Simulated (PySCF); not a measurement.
# C4N4NiO4 (-2): ligand-field states, spin distribution

Wanted: ligand-field states, spin distribution for C4N4NiO4 (-2).

Programs: PySCF 2.14.0, with routines of our own; each step states its level. All values are computed. Atoms count from 0.

## 1. The starting structure

13 atoms, charge -2, states of the metal's open shell are computed; geometry from: model start, shaken.

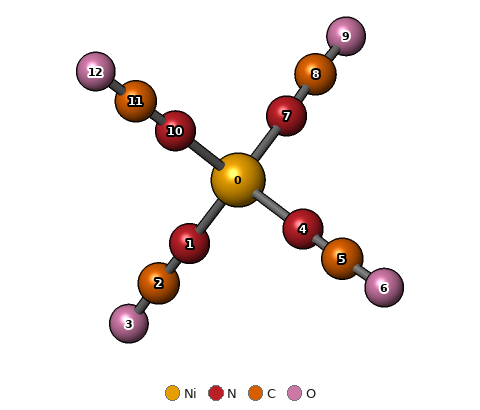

The starting geometry (nickel amber, nitrogen red, carbon orange, oxygen pink); sticks join atoms by distance alone.

## 2. Optimising the geometry at PBE0-D3(BJ)/def2-SVP

Job settings and geometry (Å):

```
{"job": {"xc": "PBE0", "basis": "def2-SVP", "d3": "d3bj", "grid": 1, "maxiter": 45, "solvent": "water", "kind": "geom"}, "charge": -2, "metal": "Ni", "open_shell": "d8"}
Ni     0.000020     0.004480    -0.004110
N      1.106700     1.113240     1.105190
C      1.808010     1.827210     1.799720
O      2.490620     2.507270     2.505280
N     -1.118480    -1.134020     1.119620
C     -1.796680    -1.827270     1.800240
O     -2.528440    -2.519270     2.472300
N     -1.123590     1.101050    -1.115990
C     -1.804750     1.804300    -1.844860
O     -2.508010     2.499200    -2.498230
N      1.097110    -1.127230    -1.134740
C      1.794970    -1.791190    -1.819220
O      2.499440    -2.486660    -2.508680
```

Command:

```sh
$ OMP_NUM_THREADS=1 python lf_run.py task.json out
```

The driver reads the jobs from task.json and runs them one after another.

The log of the run:

```text
step   0  E = -2179.42248437  max force = 0.053870
step   1  E = -2179.43021917  max force = 0.006474
step   2  E = -2179.43105125  max force = 0.004463
step   3  E = -2179.43147881  max force = 0.003647
step   4  E = -2179.43192164  max force = 0.002413
step   5  E = -2179.43225534  max force = 0.004109
step   6  E = -2179.43243639  max force = 0.003826
step   7  E = -2179.43269495  max force = 0.002620
step   8  E = -2179.43276599  max force = 0.001938
step   9  E = -2179.43279022  max force = 0.001777
step  10  E = -2179.43285598  max force = 0.001452
step  11  E = -2179.43291196  max force = 0.001333
step  12  E = -2179.43293431  max force = 0.000583
step  13  E = -2179.43293701  max force = 0.000222
optimisation converged
```

Wall time 17 min (1 thread of Intel Xeon Platinum 8488C, shared host); peak memory 1.4 GiB.

Along the way:

| step | energy from step 0 (eV) | largest force component (eV/Å) |
| --- | --- | --- |
| 0 | 0.0000 | 2.7701 |
| 1 | -0.2105 | 0.3329 |
| 2 | -0.2331 | 0.2295 |
| 3 | -0.2448 | 0.1875 |
| 4 | -0.2568 | 0.1241 |
| 5 | -0.2659 | 0.2113 |
| 6 | -0.2708 | 0.1967 |
| 7 | -0.2778 | 0.1347 |
| 8 | -0.2798 | 0.0997 |
| 9 | -0.2804 | 0.0914 |
| 10 | -0.2822 | 0.0747 |
| 11 | -0.2837 | 0.0685 |
| 12 | -0.2844 | 0.0300 |
| 13 | -0.2844 | 0.0114 |

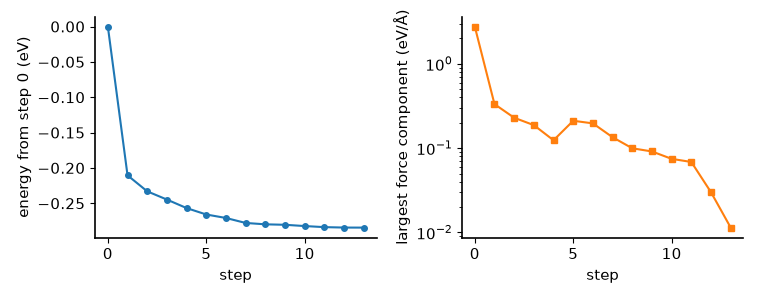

Energy and force, step by step.

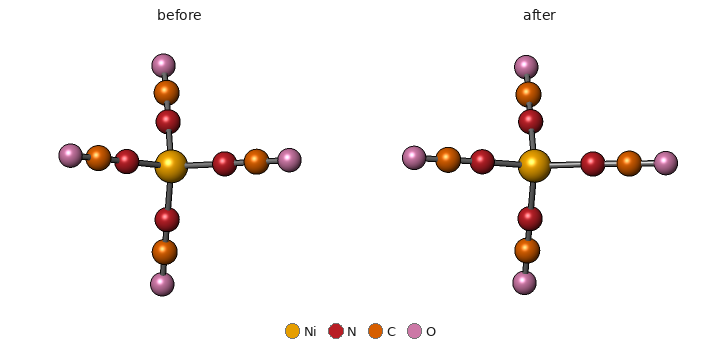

The geometry before (left) and after (right).

Distances of close pairs at the start and the end, largest changes first:

| bond | before (Å) | after (Å) | change (Å) |
| --- | --- | --- | --- |
| Ni0–N1 | 1.920 | 1.963 | +0.044 |
| N7–C8 | 1.221 | 1.186 | -0.034 |
| Ni0–N7 | 1.924 | 1.958 | +0.034 |
| N1–C2 | 1.218 | 1.189 | -0.029 |
| Ni0–N10 | 1.940 | 1.965 | +0.025 |
| C8–O9 | 1.185 | 1.200 | +0.015 |
| C5–O6 | 1.211 | 1.200 | -0.011 |
| C11–O12 | 1.206 | 1.197 | -0.010 |

Final coordinates:

```xyz
13
charge -2, multiplicity 3
Ni    0.3266   -0.0011   -0.0108
N     1.1415    1.2640    1.2502
C     1.4780    2.0704    2.0567
O     1.8337    2.8779    2.8647
N    -0.8281   -1.1201    1.1051
C    -1.5328   -1.7946    1.7798
O    -2.2426   -2.4787    2.4637
N    -0.8603    1.1044   -1.1073
C    -1.5671    1.7777   -1.7811
O    -2.2805    2.4598   -2.4631
N     1.1309   -1.2591   -1.2877
C     1.4770   -2.0622   -2.0931
O     1.8406   -2.8672   -2.9005
```

```csv
at the end point,value
point group (found at 0.08 Å tolerance),C2v
"rotational constants (GHz, main isotopes)","0.479, 0.398, 0.352"
⟨S²⟩,2.004
```

## 3. Ligand-field states: state-averaged CASSCF in water

Job settings and geometry (Å):

```
{"job": {"kind": "lf", "basis": {"metal": "x2c-TZVPall", "ligand": "x2c-SVPall"}, "nevpt": true, "solvent": "water"}, "charge": -2, "metal": "Ni", "open_shell": "d8"}
Ni     0.000000     0.000000     0.000000
N      1.265259     1.265259     0.809655
C      2.070613     2.070613     1.150968
O      2.877583     2.877583     1.510640
N     -1.109288     1.109288    -1.170833
C     -1.783350     1.783350    -1.876576
O     -2.466346     2.466346    -2.588160
N      1.109288    -1.109288    -1.170833
C      1.783350    -1.783350    -1.876576
O      2.466346    -2.466346    -2.588160
N     -1.265259    -1.265259     0.809655
C     -2.070613    -2.070613     1.150968
O     -2.877583    -2.877583     1.510640
```

With the program's defaults for keys left out, this is: state-averaged CASSCF of the metal d shell, SC-NEVPT2 on the averaged canonical orbitals, state-interaction spin-orbit coupling.

The log of the run:

```text
basis functions 216, electrons 114, active (8e, 5o)
stage 1: DIIS on the effective Fock matrix, level shift 0.30
cycle   1  E = -2178.2512986388  dE = -2.178e+03  max|g| = 4.053e+00
cycle   2  E = -2183.7564712475  dE = -5.505e+00  max|g| = 2.611e+00
cycle   3  E = -2181.0242129263  dE =  2.732e+00  max|g| = 3.994e+00
cycle   4  E = -2187.7019682675  dE = -6.678e+00  max|g| = 2.887e-01
cycle   5  E = -2187.9926866866  dE = -2.907e-01  max|g| = 2.678e-01
cycle   6  E = -2188.0437562137  dE = -5.107e-02  max|g| = 1.146e-01
cycle   7  E = -2188.0467880412  dE = -3.032e-03  max|g| = 5.213e-02
cycle   8  E = -2188.0479887074  dE = -1.201e-03  max|g| = 5.801e-02
cycle   9  E = -2188.0244262141  dE =  2.356e-02  max|g| = 8.753e-02
cycle  10  E = -2187.9730158024  dE =  5.141e-02  max|g| = 1.549e-01
cycle  11  E = -2187.8474073702  dE =  1.256e-01  max|g| = 2.301e-01
cycle  12  E = -2187.2703511503  dE =  5.771e-01  max|g| = 6.276e-01
cycle  13  E = -2186.6855069953  dE =  5.848e-01  max|g| = 9.942e-01
cycle  14  E = -2186.4705766582  dE =  2.149e-01  max|g| = 1.096e+00
cycle  15  E = -2186.4941460224  dE = -2.357e-02  max|g| = 1.052e+00
stage 2: quasi-Newton rotations from the point of smallest gradient
cycle  17  E = -2188.0576667227  dE = -1.088e-02  max|g| = 4.163e-02
cycle  18  E = -2188.0583289676  dE = -6.622e-04  max|g| = 2.580e-02
cycle  19  E = -2188.0585804885  dE = -2.515e-04  max|g| = 1.136e-03
cycle  20  E = -2188.0585874268  dE = -6.938e-06  max|g| = 4.869e-04
cycle  21  E = -2188.0585884503  dE = -1.023e-06  max|g| = 2.607e-04
cycle  22  E = -2188.0585885717  dE = -1.215e-07  max|g| = 9.031e-05
cycle  23  E = -2188.0585885894  dE = -1.766e-08  max|g| = 1.662e-05
cycle  24  E = -2188.0585885907  dE = -1.271e-09  max|g| = 9.362e-06
converged average energy = -2188.0585885907

 mult deg   label        CASSCF/cm-1   NEVPT2/cm-1
   3   1   3B2                 0.0           0.0
   3   1   3B1              2093.9        2655.0
   3   1   3A2              2542.6        3306.6
   3   1   3A1              3316.9        4312.2
   3   1   3B1              5023.9        6485.4
   3   1   3B2              5392.4        7014.2
   3   1   3A2              7761.8       10033.6
   1   1   1A1             16972.0       14835.7
   1   1   1B2             17178.3       15205.2
   1   1   1B1             18674.7       17223.6
   1   1   1A1             18957.2       17677.3
   1   1   1A2             20035.8       18963.8
   3   1   3A2             21455.2       19329.4
   3   1   3B1             22838.7       21124.0
   3   1   3B2             23644.2       21949.8
   1   1   1A1             26610.2       24971.2
   1   1   1A2             26632.2       25119.2
   1   1   1B1             26721.2       25271.5
   1   1   1B2             27768.4       26681.8
   1   1   1A1             28730.1       27918.2
   1   1   1B2             29458.8       28526.6
   1   1   1B1             29941.9       29261.2
   1   1   1A2             30178.1       29807.1
   1   1   1A1             30427.6       29900.1
   1   1   1A1             64155.2       56348.3

spin-orbit levels / cm-1
      0.00  x1  3B2 0.93 3B1 0.04
     21.16  x1  3B2 0.95
     56.03  x1  3B2 0.96
   2585.05  x1  3B1 0.78 3A2 0.13 3A1 0.08
   2645.16  x1  3B1 0.86 3A1 0.10
   2849.80  x1  3B1 0.90 3B2 0.05 3A2 0.03
   3366.46  x1  3A2 0.88 3B1 0.04 3B1 0.04
   3501.90  x1  3A2 0.94
   3530.44  x1  3A2 0.83 3B1 0.12 3B1 0.03
   4564.72  x1  3A1 0.95
   4617.58  x1  3A1 0.89 3B1 0.09
   4790.17  x1  3A1 0.87 3B1 0.09
   6683.27  x1  3B1 0.84 3B2 0.08 3A2 0.05
   6701.99  x1  3B1 0.92 3A2 0.04 3A2 0.03
   6793.05  x1  3B1 0.97
   7226.22  x1  3B2 0.94 3A2 0.03
   7359.96  x1  3B2 0.97
   7362.07  x1  3B2 0.84 3B1 0.08 3A2 0.04
  10400.90  x1  3A2 0.94
  10421.14  x1  3A2 0.95 3B2 0.03
  10451.40  x1  3A2 0.93 3B1 0.03
  15056.98  x1  1A1 0.96
  15450.37  x1  1B2 0.95
  17272.46  x1  1B1 0.89 3A2 0.08
  17704.06  x1  1A1 0.88 3A2 0.06 3B1 0.05
  18887.43  x1  1A2 0.87 3B1 0.08 3B2 0.05
  19628.62  x1  3A2 0.96
  19702.50  x1  3A2 0.90 1A1 0.07
  19756.83  x1  3A2 0.91 1B1 0.09
  21449.43  x1  3B1 0.87 3B2 0.08 1A1 0.05
```

Run time: 36 s. Hardware: 1 thread of Intel Xeon Platinum 8488C, shared host; peak memory 1.1 GiB.

In short:

```
             quantity     value
spin-orbit constant ζ  642 cm⁻¹
```

Powder susceptibility:

```
T (K)  χT (cm³ K/mol)  μ(eff)
    2           0.158    1.12
    5           0.395    1.78
   10           0.742    2.44
   20           1.160    3.04
   30           1.361    3.30
   50           1.524    3.49
   75           1.595    3.57
  100           1.628    3.61
  150           1.665    3.65
  200           1.693    3.68
  250           1.718    3.71
  300           1.742    3.73
```

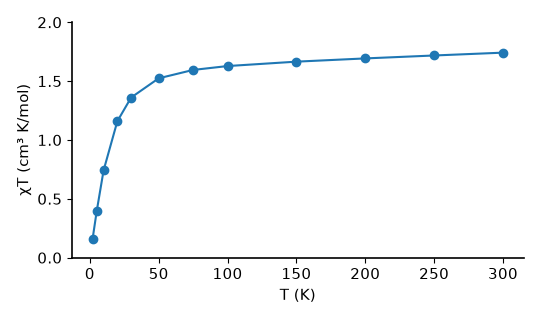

χT against temperature.

Orbitals, density, ELF and potential are computed afterwards from the orbital file.

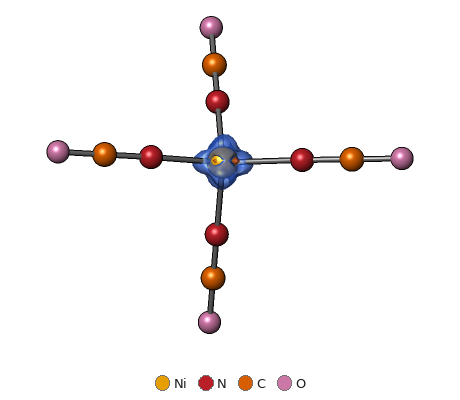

Spin density at ±0.5 e/Å³ (alpha excess blue, beta excess red).

In these pictures sticks join atoms by distance alone, so bonds to metals can be missing or extra.

## 4. Spin distribution: unrestricted DFT, spin states

Settings changed since step 3:

```diff
@@ -1,2 +1,2 @@
-{"job": {"kind": "lf", "basis": {"metal": "x2c-TZVPall", "ligand": "x2c-SVPall"}, "nevpt": true, "solvent": "water"}, "charge": -2, "metal": "Ni", "open_shell": "d8"}
+{"job": {"kind": "spin", "xc": "BP86"}, "charge": -2, "metal": "Ni", "open_shell": "d8"}
 Ni     0.000000     0.000000     0.000000
```

Level: unrestricted DFT energies of the spin multiplicities at one geometry, beside CASSCF and NEVPT2 of the metal shell.

The log of the run:

```text
multiplicity 3
final grid: 146672 points
cycle   1  E = -2193.5159045693  dE = -1.156e-01  |g| = 3.984e-01  |ddm| = 1.125e+00
cycle   2  E = -2193.1836205890  dE =  3.323e-01  |g| = 1.152e+00  |ddm| = 8.519e-01
cycle   3  E = -2193.4939255547  dE = -3.103e-01  |g| = 5.850e-01  |ddm| = 6.914e-01
cycle   4  E = -2193.5741920376  dE = -8.027e-02  |g| = 7.030e-02  |ddm| = 2.420e-01
cycle   5  E = -2193.5745402728  dE = -3.482e-04  |g| = 5.445e-02  |ddm| = 7.157e-02
cycle   6  E = -2193.5757182427  dE = -1.178e-03  |g| = 1.859e-02  |ddm| = 5.076e-02
cycle   7  E = -2193.5758389545  dE = -1.207e-04  |g| = 5.854e-03  |ddm| = 1.193e-02
cycle   8  E = -2193.5758500560  dE = -1.110e-05  |g| = 1.410e-03  |ddm| = 4.299e-03
cycle   9  E = -2193.5758509909  dE = -9.349e-07  |g| = 5.422e-04  |ddm| = 1.244e-03
converged SCF energy = -2193.5758509909
multiplicity 1
final grid: 146672 points
cycle   1  E = -2193.4181737169  dE = -1.150e-01  |g| = 5.022e-01  |ddm| = 1.718e+00
cycle   2  E = -2193.2005681436  dE =  2.176e-01  |g| = 9.759e-01  |ddm| = 1.651e+00
cycle   3  E = -2193.4465026411  dE = -2.459e-01  |g| = 5.650e-01  |ddm| = 6.804e-01
cycle   4  E = -2193.4982858880  dE = -5.178e-02  |g| = 3.599e-01  |ddm| = 3.866e-01
cycle   5  E = -2193.4934046892  dE =  4.881e-03  |g| = 1.918e-01  |ddm| = 1.463e+00
cycle   6  E = -2193.5125535856  dE = -1.915e-02  |g| = 2.047e-01  |ddm| = 1.448e+00
cycle   7  E = -2193.5189058293  dE = -6.352e-03  |g| = 1.814e-01  |ddm| = 1.440e-01
cycle   8  E = -2193.5214445720  dE = -2.539e-03  |g| = 1.557e-01  |ddm| = 7.570e-02
cycle   9  E = -2193.4956278949  dE =  2.582e-02  |g| = 1.788e-01  |ddm| = 1.455e+00
cycle  10  E = -2193.4920356641  dE =  3.592e-03  |g| = 2.023e-01  |ddm| = 4.407e-02
cycle  11  E = -2193.4916493318  dE =  3.863e-04  |g| = 2.052e-01  |ddm| = 1.873e-02
cycle  12  E = -2193.4944035967  dE = -2.754e-03  |g| = 1.857e-01  |ddm| = 1.911e-02
cycle  13  E = -2193.5142682473  dE = -1.986e-02  |g| = 1.915e-01  |ddm| = 1.439e+00
cycle  14  E = -2193.5198046080  dE = -5.536e-03  |g| = 1.504e-01  |ddm| = 1.057e-01
cycle  15  E = -2193.5208166553  dE = -1.012e-03  |g| = 1.472e-01  |ddm| = 4.701e-02
cycle  16  E = -2193.5203282336  dE =  4.884e-04  |g| = 1.529e-01  |ddm| = 2.399e-02
cycle  17  E = -2193.5188727491  dE =  1.455e-03  |g| = 1.644e-01  |ddm| = 4.983e-02
cycle  18  E = -2193.5183459775  dE =  5.268e-04  |g| = 1.694e-01  |ddm| = 1.890e-02
cycle  19  E = -2193.5185563957  dE = -2.104e-04  |g| = 1.625e-01  |ddm| = 4.599e-02
cycle  20  E = -2193.5158135892  dE =  2.743e-03  |g| = 1.815e-01  |ddm| = 9.955e-02
cycle  21  E = -2193.4622325718  dE =  5.358e-02  |g| = 3.516e-01  |ddm| = 1.436e+00
cycle  22  E = -2193.4844804910  dE = -2.225e-02  |g| = 2.493e-01  |ddm| = 9.876e-02
cycle  23  E = -2193.4877557268  dE = -3.275e-03  |g| = 2.309e-01  |ddm| = 3.421e-02
cycle  24  E = -2193.5123501048  dE = -2.459e-02  |g| = 2.096e-01  |ddm| = 1.436e+00
cycle  25  E = -2193.5071585676  dE =  5.192e-03  |g| = 2.512e-01  |ddm| = 5.243e-02
cycle  26  E = -2193.5054120869  dE =  1.746e-03  |g| = 2.633e-01  |ddm| = 1.168e-02
cycle  27  E = -2193.5132509247  dE = -7.839e-03  |g| = 2.131e-01  |ddm| = 8.980e-02
cycle  28  E = -2193.4829175781  dE =  3.033e-02  |g| = 2.540e-01  |ddm| = 1.435e+00
cycle  29  E = -2193.5191863855  dE = -3.627e-02  |g| = 1.531e-01  |ddm| = 1.439e+00
cycle  30  E = -2193.4719458375  dE =  4.724e-02  |g| = 3.124e-01  |ddm| = 1.437e+00
cycle  31  E = -2193.4708324748  dE =  1.113e-03  |g| = 3.174e-01  |ddm| = 8.474e-03
cycle  32  E = -2193.4792089150  dE = -8.376e-03  |g| = 2.734e-01  |ddm| = 4.684e-02
cycle  33  E = -2193.4857811209  dE = -6.572e-03  |g| = 2.412e-01  |ddm| = 5.381e-02
cycle  34  E = -2193.5213521591  dE = -3.557e-02  |g| = 1.420e-01  |ddm| = 1.446e+00
cycle  35  E = -2193.5168593534  dE =  4.493e-03  |g| = 1.762e-01  |ddm| = 1.491e-01
cycle  36  E = -2193.5107870293  dE =  6.072e-03  |g| = 2.186e-01  |ddm| = 7.398e-02
cycle  37  E = -2193.5134525103  dE = -2.665e-03  |g| = 1.881e-01  |ddm| = 4.858e-02
cycle  38  E = -2193.5167102543  dE = -3.258e-03  |g| = 1.795e-01  |ddm| = 1.203e-01
cycle  39  E = -2193.4856570608  dE =  3.105e-02  |g| = 2.405e-01  |ddm| = 1.436e+00
cycle  40  E = -2193.4746955983  dE =  1.096e-02  |g| = 2.942e-01  |ddm| = 7.397e-02
SCF not converged, last energy = -2193.4746955983
restart with level shift 0.25
final grid: 146672 points
cycle   1  E = -2193.4821260819  dE = -1.789e-01  |g| = 2.409e-01  |ddm| = 8.663e-01
cycle   2  E = -2193.4727751628  dE =  9.351e-03  |g| = 4.726e-01  |ddm| = 3.761e-01
cycle   3  E = -2193.5181232545  dE = -4.535e-02  |g| = 1.289e-01  |ddm| = 1.632e-01
cycle   4  E = -2193.5267385716  dE = -8.615e-03  |g| = 2.472e-02  |ddm| = 1.150e-01
cycle   5  E = -2193.5270612147  dE = -3.226e-04  |g| = 3.898e-02  |ddm| = 4.766e-02
cycle   6  E = -2193.5277015714  dE = -6.404e-04  |g| = 9.162e-03  |ddm| = 2.578e-02
cycle   7  E = -2193.5278546719  dE = -1.531e-04  |g| = 5.331e-03  |ddm| = 1.604e-02
cycle   8  E = -2193.5279269038  dE = -7.223e-05  |g| = 4.178e-03  |ddm| = 1.134e-02
cycle   9  E = -2193.5279630698  dE = -3.617e-05  |g| = 3.180e-03  |ddm| = 8.223e-03
cycle  10  E = -2193.5279815364  dE = -1.847e-05  |g| = 3.211e-03  |ddm| = 5.798e-03
...
cycle  16  E = -2193.5280110389  dE = -1.491e-06  |g| = 1.464e-03  |ddm| = 1.422e-03
cycle  17  E = -2193.5280125834  dE = -1.544e-06  |g| = 1.152e-03  |ddm| = 1.449e-03
cycle  18  E = -2193.5280136663  dE = -1.083e-06  |g| = 1.253e-03  |ddm| = 1.207e-03
cycle  19  E = -2193.5280141562  dE = -4.899e-07  |g| = 1.420e-03  |ddm| = 9.307e-04
cycle  20  E = -2193.5280147347  dE = -5.785e-07  |g| = 1.357e-03  |ddm| = 8.839e-04
cycle  21  E = -2193.5280160142  dE = -1.280e-06  |g| = 1.121e-03  |ddm| = 1.680e-03
cycle  22  E = -2193.5280164656  dE = -4.514e-07  |g| = 1.789e-03  |ddm| = 2.043e-03
cycle  23  E = -2193.5280171841  dE = -7.185e-07  |g| = 1.157e-03  |ddm| = 1.323e-03
cycle  24  E = -2193.5280176206  dE = -4.365e-07  |g| = 6.871e-04  |ddm| = 8.785e-04
level shift removed, Fock matrix diagonalised once more
converged SCF energy = -2193.5280176206
```

Run time: 3 min. Hardware: 1 thread of Intel Xeon Platinum 8488C, shared host; peak memory 1.3 GiB.

## 5. Spin distribution: unrestricted DFT, spin states

Settings changed since step 4:

```diff
@@ -1,2 +1,2 @@
-{"job": {"kind": "spin", "xc": "BP86"}, "charge": -2, "metal": "Ni", "open_shell": "d8"}
+{"job": {"kind": "spin", "xc": "TPSSh"}, "charge": -2, "metal": "Ni", "open_shell": "d8"}
 Ni     0.000000     0.000000     0.000000
```

Method: unrestricted DFT energies of the spin multiplicities at one geometry, beside CASSCF and NEVPT2 of the metal shell.

The log of the run:

```text
multiplicity 3
final grid: 146672 points
cycle   1  E = -2193.2662204483  dE = -8.583e-02  |g| = 3.152e-01  |ddm| = 7.727e-01
cycle   2  E = -2193.1183888230  dE =  1.478e-01  |g| = 8.296e-01  |ddm| = 5.906e-01
cycle   3  E = -2193.2894259567  dE = -1.710e-01  |g| = 2.042e-01  |ddm| = 4.138e-01
cycle   4  E = -2193.2994957728  dE = -1.007e-02  |g| = 2.927e-02  |ddm| = 9.988e-02
cycle   5  E = -2193.2997395401  dE = -2.438e-04  |g| = 1.647e-02  |ddm| = 3.033e-02
cycle   6  E = -2193.2998222947  dE = -8.275e-05  |g| = 1.192e-02  |ddm| = 2.119e-02
cycle   7  E = -2193.2998934771  dE = -7.118e-05  |g| = 3.827e-03  |ddm| = 1.036e-02
cycle   8  E = -2193.2999064693  dE = -1.299e-05  |g| = 1.560e-03  |ddm| = 7.268e-03
cycle   9  E = -2193.2999091124  dE = -2.643e-06  |g| = 1.097e-03  |ddm| = 5.336e-03
cycle  10  E = -2193.2999096104  dE = -4.980e-07  |g| = 2.538e-04  |ddm| = 9.276e-04
converged SCF energy = -2193.2999096104
multiplicity 1
final grid: 146672 points
cycle   1  E = -2193.2069021478  dE = -1.288e-01  |g| = 2.646e-01  |ddm| = 8.836e-01
cycle   2  E = -2193.1603435780  dE =  4.656e-02  |g| = 4.380e-01  |ddm| = 4.601e-01
cycle   3  E = -2193.2271332806  dE = -6.679e-02  |g| = 1.565e-01  |ddm| = 3.084e-01
cycle   4  E = -2193.2321107434  dE = -4.977e-03  |g| = 6.893e-02  |ddm| = 8.712e-02
cycle   5  E = -2193.2330410140  dE = -9.303e-04  |g| = 1.921e-02  |ddm| = 3.844e-02
cycle   6  E = -2193.2331633196  dE = -1.223e-04  |g| = 1.105e-02  |ddm| = 1.977e-02
cycle   7  E = -2193.2332022233  dE = -3.890e-05  |g| = 3.376e-03  |ddm| = 6.798e-03
cycle   8  E = -2193.2332055854  dE = -3.362e-06  |g| = 4.847e-04  |ddm| = 1.880e-03
cycle   9  E = -2193.2332055433  dE =  4.213e-08  |g| = 6.293e-04  |ddm| = 9.031e-04
converged SCF energy = -2193.2332055433
```

Run time: 1.8 min. Hardware: 1 thread of Intel Xeon Platinum 8488C, shared host; peak memory 1.1 GiB.

## 6. Spin distribution: unrestricted DFT, spin states

Settings changed since step 5:

```diff
@@ -1,2 +1,2 @@
-{"job": {"kind": "spin", "xc": "TPSSh"}, "charge": -2, "metal": "Ni", "open_shell": "d8"}
+{"job": {"kind": "spin", "xc": "B3LYP"}, "charge": -2, "metal": "Ni", "open_shell": "d8"}
 Ni     0.000000     0.000000     0.000000
```

With the program's defaults for keys left out, this is: unrestricted DFT energies of the spin multiplicities at one geometry, beside CASSCF and NEVPT2 of the metal shell.

The log of the run:

```text
multiplicity 3
final grid: 146672 points
cycle   1  E = -2193.3026232914  dE = -9.499e-02  |g| = 2.313e-01  |ddm| = 8.540e-01
cycle   2  E = -2193.2589596902  dE =  4.366e-02  |g| = 4.841e-01  |ddm| = 4.078e-01
cycle   3  E = -2193.3204324753  dE = -6.147e-02  |g| = 1.077e-01  |ddm| = 2.471e-01
cycle   4  E = -2193.3229402970  dE = -2.508e-03  |g| = 2.368e-02  |ddm| = 5.532e-02
cycle   5  E = -2193.3232169858  dE = -2.767e-04  |g| = 9.942e-03  |ddm| = 2.224e-02
cycle   6  E = -2193.3233298464  dE = -1.129e-04  |g| = 8.859e-03  |ddm| = 1.957e-02
cycle   7  E = -2193.3233948313  dE = -6.498e-05  |g| = 4.643e-03  |ddm| = 1.121e-02
cycle   8  E = -2193.3234447911  dE = -4.996e-05  |g| = 1.953e-03  |ddm| = 1.717e-02
cycle   9  E = -2193.3234514275  dE = -6.636e-06  |g| = 5.741e-04  |ddm| = 7.585e-03
cycle  10  E = -2193.3234514272  dE =  2.983e-10  |g| = 6.982e-04  |ddm| = 9.034e-04
converged SCF energy = -2193.3234514272
multiplicity 1
final grid: 146672 points
cycle   1  E = -2193.2390651529  dE = -1.271e-01  |g| = 2.097e-01  |ddm| = 9.057e-01
cycle   2  E = -2193.2012167011  dE =  3.785e-02  |g| = 4.366e-01  |ddm| = 3.768e-01
cycle   3  E = -2193.2476858311  dE = -4.647e-02  |g| = 2.000e-01  |ddm| = 2.588e-01
cycle   4  E = -2193.2559210472  dE = -8.235e-03  |g| = 3.271e-02  |ddm| = 8.538e-02
cycle   5  E = -2193.2562627724  dE = -3.417e-04  |g| = 1.207e-02  |ddm| = 2.733e-02
cycle   6  E = -2193.2562977972  dE = -3.502e-05  |g| = 9.748e-03  |ddm| = 1.490e-02
cycle   7  E = -2193.2563310589  dE = -3.326e-05  |g| = 3.621e-03  |ddm| = 6.533e-03
cycle   8  E = -2193.2563354802  dE = -4.421e-06  |g| = 6.987e-04  |ddm| = 2.925e-03
cycle   9  E = -2193.2563359261  dE = -4.460e-07  |g| = 8.127e-04  |ddm| = 1.782e-03
converged SCF energy = -2193.2563359261
```

It took 72 s on 1 thread of Intel Xeon Platinum 8488C, shared host; peak memory 1.1 GiB.

[end of part 1 of 2]
